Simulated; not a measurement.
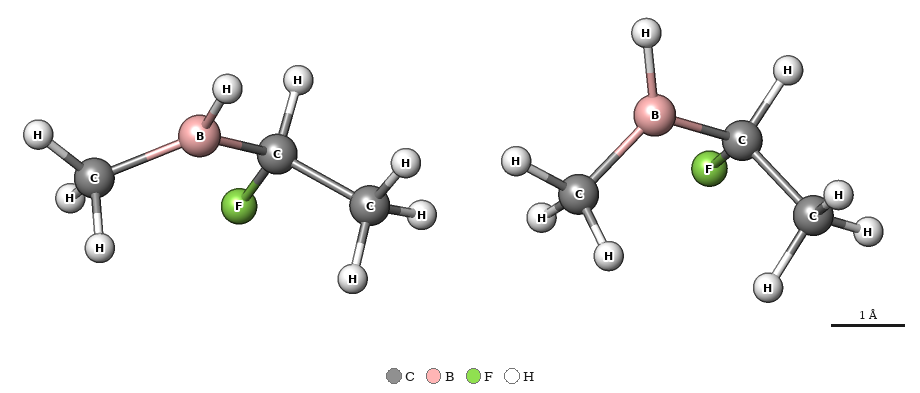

Two geometries of C3H8BF (coarse preliminary run), drawn at one scale. One is the start of a relaxation, the other its converged end. The picture is a ball-and-stick view, seen at a tilt.

All numbers below come from RKS PBE-D4/def2-SVP. (force threshold 0.03 eV/Å; at most 200 steps)

Which one is relaxed?

The left one is the relaxed one. The start comes from a force field. An H atom moves most after the best rigid fit: 1.19 Å. Largest moves by element: H 1.19 Å, F 0.57 Å, C 0.44 Å, B 0.36 Å. Some distances before and after: C–H 1.023 → 1.109 Å, C–H 1.178 → 1.109 Å, C–H 1.068 → 1.120 Å, C–H 1.155 → 1.108 Å. Among the angles between lasting bonds that change: B–C–H 113.4° → 103.6°, H–C–H 104.2° → 111.5°, H–C–H 114.4° → 108.5°. Among other motions, groups turn about B–C by about 60°, B–C by about 35°. The energy falls by 15.7 kcal/mol in 14 accepted moves (15 points after the start). Largest force component: 4.9 eV/Å at the start, 0.0068 eV/Å at the end. The line search rejected the trial step at point 11 of the run, counted from 0. Cost: 15 s on 4 threads of Arm Neoverse V2 (shared host).
